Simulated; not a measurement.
# Layer-resolved density of states of 2H-NbTe₂ monolayer

The density of states of 2H-NbTe₂ monolayer, projected onto the atoms of each layer (PBE-D3(BJ), 12 × 12 k-points in the plane). Symbols along the top name the layers, the dashed line is the Fermi level. The brightest or darkest 1 % of values share one colour.

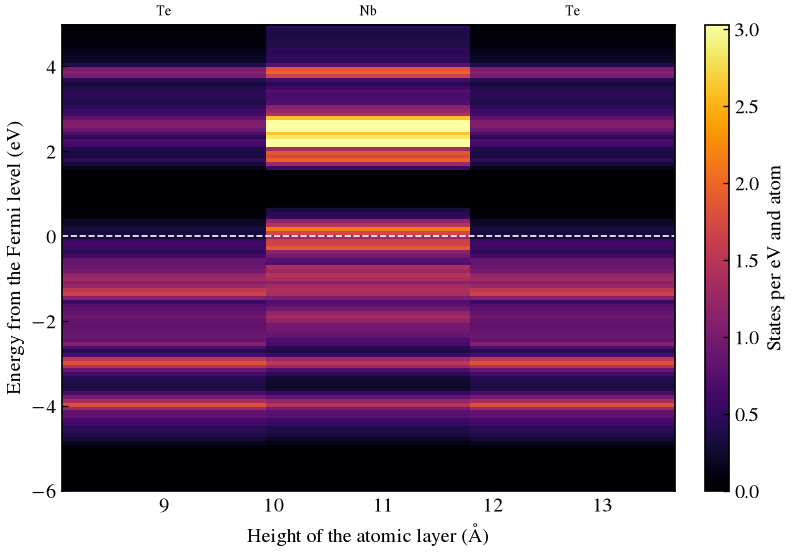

Within 1 eV of the Fermi level the Nb layer at 10.9 Å has the most states, 1.00 per eV and atom, and the Te layers at 9.0 and 12.7 Å the fewest, 0.42. Spin–orbit coupling is left out. Whether such a sheet can be made isn't tested here.

Values given without a source come from calculations.

The run (SCF, bands and DOS, PBE-D3(BJ), spin-polarised, NbTe2, 3 atoms, k-mesh 12×12×1, cutoff 420 eV) took 26 s on 2 threads of Intel Xeon Platinum 8375C at 2.90GHz (Ice Lake), shared host.
